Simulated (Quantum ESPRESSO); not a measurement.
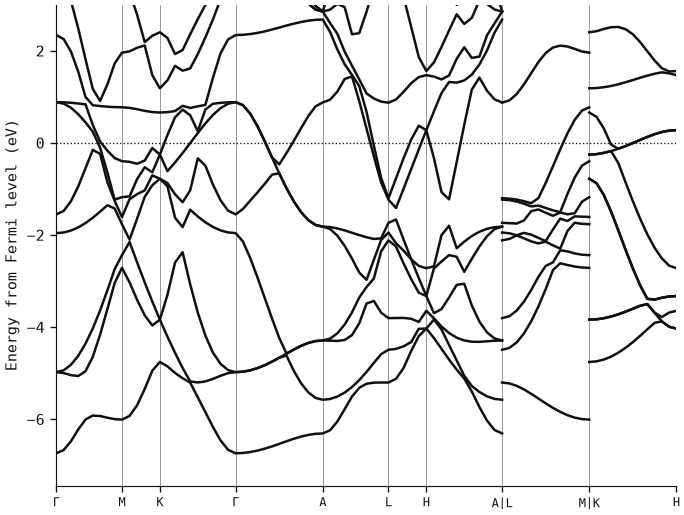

Band structure. Energies are counted from the Fermi level.

**Which Bravais lattice do the labels of the path belong to?**

A hexagonal (primitive) lattice: the path Γ–M–K–Γ–A–L–H–A|L–M|K–H runs through the special points of its Brillouin zone.

System: MgSe₃, space group P6/mmm (No. 191), 4 atoms in the cell.

```cif
data_structure
_symmetry_space_group_name_H-M 'P 1'
_symmetry_Int_Tables_number 1
_cell_length_a 5.4938
_cell_length_b 5.4938
_cell_length_c 3.5853
_cell_angle_alpha 90.000
_cell_angle_beta 90.000
_cell_angle_gamma 120.000
_cell_volume 93.71
loop_
_atom_site_label
_atom_site_type_symbol
_atom_site_fract_x
_atom_site_fract_y
_atom_site_fract_z
_atom_site_occupancy
Mg1 Mg 0.00000 0.00000 0.00000 1
Se1 Se 0.50000 0.00000 0.50000 1
Se2 Se 0.00000 0.50000 0.50000 1
Se3 Se 0.50000 0.50000 0.50000 1
```

Level of theory: PBE, GBRV 1.5 PBE, no spin polarisation, no spin-orbit coupling, 5×5×6 k mesh, 612 eV cutoff, Fermi-Dirac smearing of 0.05 eV; code Quantum ESPRESSO.

**Is there a gap at the Fermi level?**

A metal: bands cross the Fermi level along this path.

**Which levels at Γ lie nearest to the Fermi level?**

At Γ the nearest levels lie 1.55 eV below and 0.88 eV above the Fermi level.

The k mesh is coarse. Spin-orbit coupling is left out, which matters for Se. The cell was built by a generator and needn't be a form met in nature. Bands are joined in order of energy, so crossings between the computed points show as kinks or gaps.

The Quantum ESPRESSO run behind this (4 atoms in its input) took 6.2 min of wall time on one thread of Intel Xeon 6975P-C (Granite Rapids). The host was shared with other jobs, which can slow a run. The version of Quantum ESPRESSO was 7.5.
